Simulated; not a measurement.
# Which axis? Three views of TlCl

TlCl, hexagonal, space group P6₃/mmc (No. 194), with a = 4.350 Å and c = 7.714 Å. This is the relaxed structure, by PBEsol.

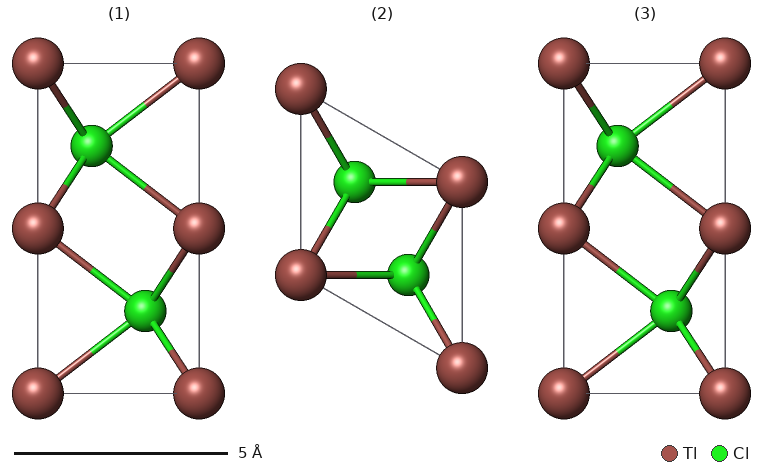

**Which panel looks down c?** Panel (2). Down c the outline of a hexagonal cell is a rhombus with angles of 60° and 120°, 4.35 Å on a side. The other two show rectangles of 3.77 by 7.71 Å, since a and b make an angle of 120° and so one of them is seen foreshortened.

Atoms that lie behind one another merge in such a view: the 14 balls drawn show at 8 places down a, 8 places down b and 6 places down c.

The structure was constructed for the calculation and doesn't come from an experiment.

Cost of the run (cell relaxation, PBEsol, TlCl, 4 atoms, k-mesh 6×6×4, cutoff 420 eV): 3.6 s of wall time on 4 threads of Intel Xeon Platinum 8488C (Sapphire Rapids), shared host.
